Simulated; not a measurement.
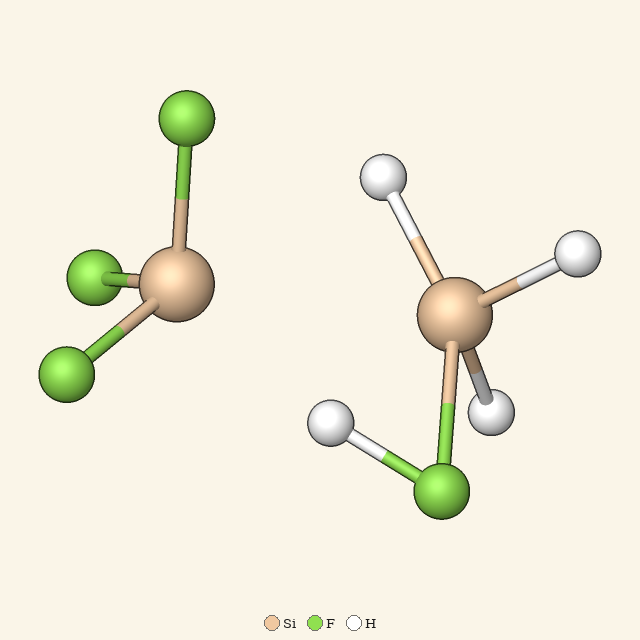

Sticks follow a distance rule. Harmonic vibrations computed with RKS PBE0-D4/def2-TZVP at a stationary point of the same level.

Q: How many imaginary frequencies does it have?

A: A first-order saddle point: one imaginary frequency, 1105i cm⁻¹.

Q: How many vibrational modes are there, and where do they lie?

A: 24 modes: 1105i, 46, 106, 147, 190, 199, 271, 304, 313, 461, 524, 676, 735, 790, 822, 937, 956, 977, 1025, 1034, 1667, 2131, 2273, 2302 cm⁻¹.

Time and hardware: a run of the PBE0-D4/def2-TZVP vibrational analysis behind this (10 atoms in its input) needed 94 s (wall time) on 8 threads of Arm Neoverse V1. The host was shared, so the time is rough. The program was a development build.
